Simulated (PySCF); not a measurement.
## C3H5F3O: NMR shielding calculation

- system: C3H5F3O, SMILES OCCC(F)(F)F
- method: GIAO wB97X-D/pcSseg-1 NMR shielding, non-relativistic, IEF-PCM chloroform (PySCF 2.14.0)

The geometry comes from this level: PBE0-D3(BJ)/def2-SVP. Figures and captions count atoms from 1; the log counts them from 0 in places.

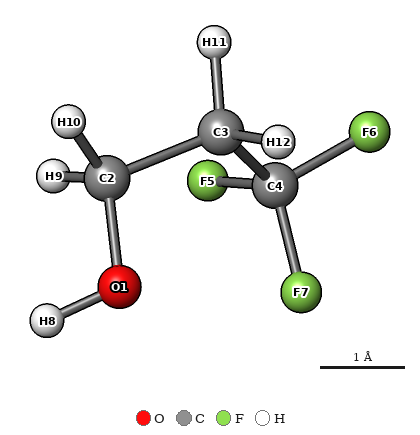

Figure 1. The structure as given in the input (ball-and-stick view, seen at a tilt; atoms are numbered from 1 in the order of the input).

Input
```
{"job": {"xc": "wB97X-D", "basis": "pcSseg-1", "solvent": "chloroform", "kind": "nmr", "pop": false}, "charge": 0, "multiplicity": 1}
O     -1.542267     0.290691    -1.007335
C     -1.095595    -0.111893     0.255559
C      0.407998     0.055324     0.324598
C      0.882891     1.486737     0.353563
F      0.305117     2.167968     1.355111
F      2.206955     1.538422     0.554497
F      0.628344     2.145488    -0.774009
H     -2.502867     0.335031    -0.994057
H     -1.557336     0.479584     1.070150
H     -1.328734    -1.176649     0.457331
H      0.793836    -0.422400     1.237158
H      0.879888    -0.436745    -0.539148
```

The first line tells a small driver script what to run in PySCF; the rest is the geometry in Å.

Launch command:
```bash
OMP_NUM_THREADS=1 python <driver script> task.json out
```

Log
```
coarse grid: 10704 points
cycle   1  E = -491.6377574984  dE =  1.174e+00  |g| = 1.082e+00  |ddm| = 2.855e+00
cycle   2  E = -491.6210831763  dE =  1.667e-02  |g| = 1.217e+00  |ddm| = 1.120e+00
cycle   3  E = -491.8403396551  dE = -2.193e-01  |g| = 5.360e-02  |ddm| = 5.784e-01
cycle   4  E = -491.8408145533  dE = -4.749e-04  |g| = 2.157e-02  |ddm| = 4.258e-02
cycle   5  E = -491.8409053680  dE = -9.081e-05  |g| = 4.942e-03  |ddm| = 1.798e-02
cycle   6  E = -491.8409105447  dE = -5.177e-06  |g| = 1.565e-03  |ddm| = 4.314e-03
final grid: 106504 points
cycle   7  E = -491.9113180986  dE = -1.848e-04  |g| = 8.910e-03  |ddm| = 3.620e-02
cycle   8  E = -491.9113197043  dE = -1.606e-06  |g| = 8.886e-03  |ddm| = 9.329e-03
cycle   9  E = -491.9113297873  dE = -1.008e-05  |g| = 6.063e-04  |ddm| = 3.866e-03
cycle  10  E = -491.9113298868  dE = -9.954e-08  |g| = 2.831e-04  |ddm| = 9.761e-04
cycle  11  E = -491.9113299068  dE = -1.993e-08  |g| = 3.826e-05  |ddm| = 3.305e-04
cycle  12  E = -491.9113299077  dE = -9.214e-10  |g| = 1.864e-05  |ddm| = 1.184e-04
```

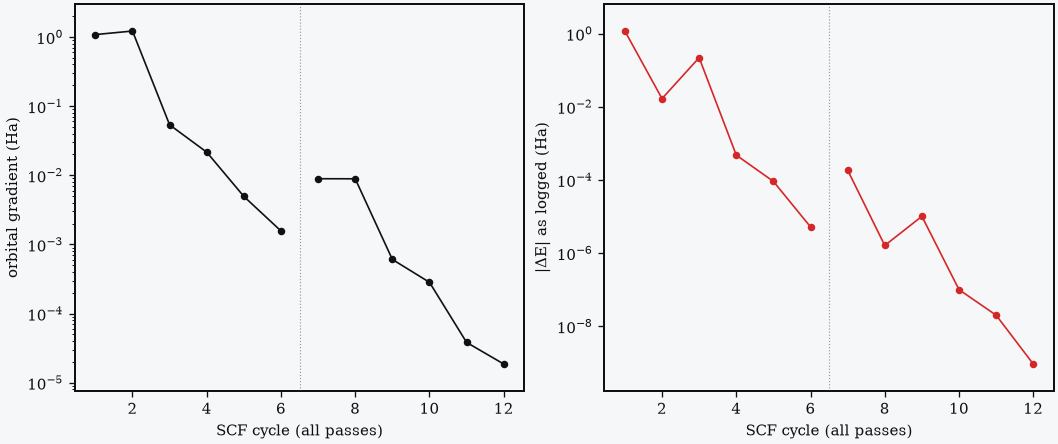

Figure 2. Convergence of the self-consistent field: orbital gradient and size of the energy change against the SCF cycle. The dotted line marks the change from a coarse to the final integration grid. The first 6 cycles use a coarse grid, the final grid takes over at cycle 7, and the field converges after 12 cycles in all.

```
converged SCF energy = -491.9113299077

GIAO shielding tensors (ppm)
atom      isotropic    diamagn.    paramagn.     s11        s22        s33       span
  0 O      315.571     389.099     -73.528    265.160    290.977    390.575    125.415
  1 C      125.887     242.124    -116.238    102.404    109.721    165.535     63.131
  2 C      146.354     249.918    -103.564    134.793    143.176    161.092     26.299
  3 C       52.196     244.127    -191.931     47.567     50.646     58.374     10.807
  4 F      270.223     473.576    -203.353    177.839    281.814    351.016    173.176
  5 F      256.735     472.117    -215.382    169.285    253.506    347.415    178.130
  6 F      260.522     473.928    -213.405    177.523    268.424    335.619    158.097
  7 H       30.498      29.818       0.680     20.741     25.880     44.875     24.135
  8 H       27.291      29.145      -1.854     23.418     27.190     31.266      7.848
  9 H       27.469      28.886      -1.417     22.197     26.942     33.268     11.071
 10 H       29.448      29.722      -0.274     25.109     28.604     34.631      9.522
 11 H       28.992      30.093      -1.101     25.469     28.044     33.464      7.994
```

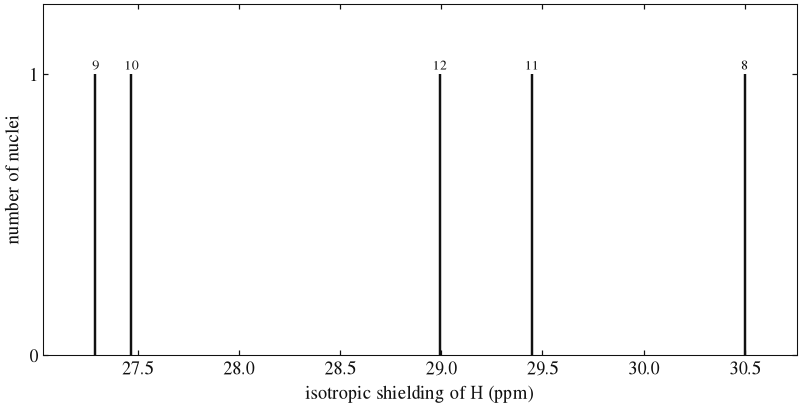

Figure 3. Isotropic shieldings of the hydrogen nuclei in this fixed geometry, labelled by atom number; shielding grows to the right, so chemical shift grows to the left. The least shielded is H9 (27.3 ppm), the most shielded H8 (30.5 ppm).

Results in brief

| quantity | value |
| --- | --- |
| outcome | converged |
| total energy | −491.911330 hartree |
| HOMO | −9.96 eV |
| LUMO | 3.37 eV |
| dipole moment | 3.78 D |
| isotropic shielding, O | 315.6 ppm |
| isotropic shielding, C | 52.2 to 146.4 ppm |
| isotropic shielding, F | 256.7 to 270.2 ppm |
| isotropic shielding, H | 27.3 to 30.5 ppm |
| hardware | 1 CPU thread, shared host |
| wall time | 12 s |
| peak memory | 0.82 GiB |

Hardware: one thread of Intel Xeon 6975P-C. The machine was shared with other jobs.
